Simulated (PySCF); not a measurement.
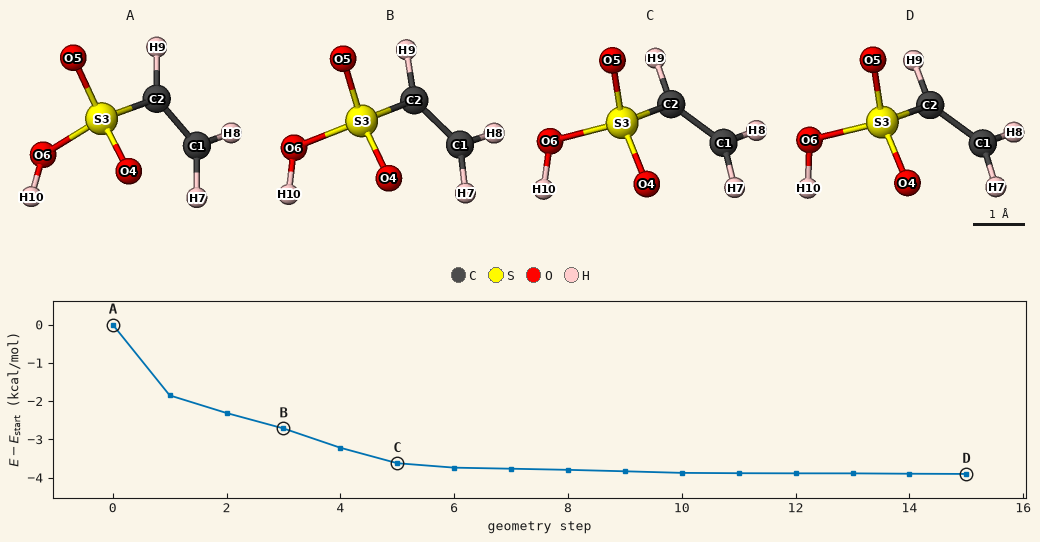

Frames of a relaxation of C₂H₄O₃S, marked on the history of the run. A ball-and-stick model, seen from a free direction.

The start comes from MMFF94s.

Method: PBE0-D3(BJ)/def2-SVP geometry optimisation, gas phase (PySCF 2.14.0, density-fitted response routines). 

What happens along the run?

The atom that moves furthest after the best rigid fit is H9 (0.63 Å). By element the largest moves are H 0.63 Å, O 0.47 Å, C 0.22 Å, S 0.08 Å. Among the contacts that change: C2–S3 1.729 → 1.761 Å, C2–H9 1.081 → 1.093 Å, C1–C2 1.340 → 1.329 Å, S3–O6 1.612 → 1.623 Å. Among the angles between lasting bonds that change: C1–C2–H9 122.3° → 125.9°, S3–C2–H9 116.8° → 113.7°, O4–S3–O6 105.1° → 107.5°. Among other motions, groups turn about S3–O6 by about 40°, C2–S3 by about 35°. Over 15 geometry steps the energy falls by 3.90 kcal/mol. The run took 66 s on 1 thread of Arm Neoverse V1, on a shared host. From step 0 to 3: H7 moves most (0.29 Å), energy −2.71 kcal/mol. From step 3 to 5: H9 moves most (0.31 Å), energy −0.91 kcal/mol. From step 5 to 15: H10 moves most (0.22 Å), energy −0.28 kcal/mol.
